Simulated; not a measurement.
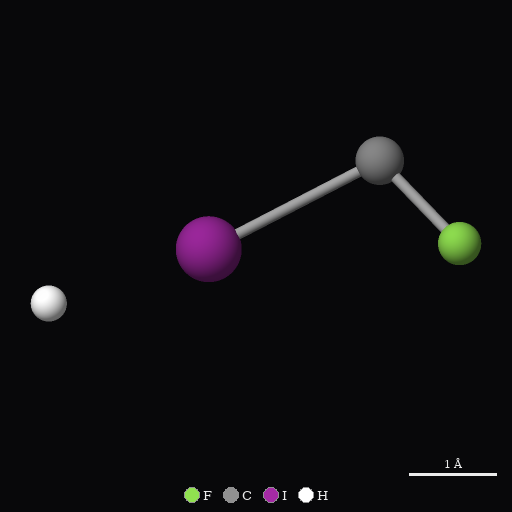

Figure made from data computed with an electronic-structure code.

The species has charge −1 and is a spin singlet.

What does the picture show?

Formula CHFI⁻. Judged by distances it falls into 2 fragments: CFI, H. The point group is C1. Coordination: 1 C bent.

The run behind this (4 atoms in its input) took 16 s of wall time on 2 threads of Arm Neoverse V1. The host was shared, and the program was a development build.
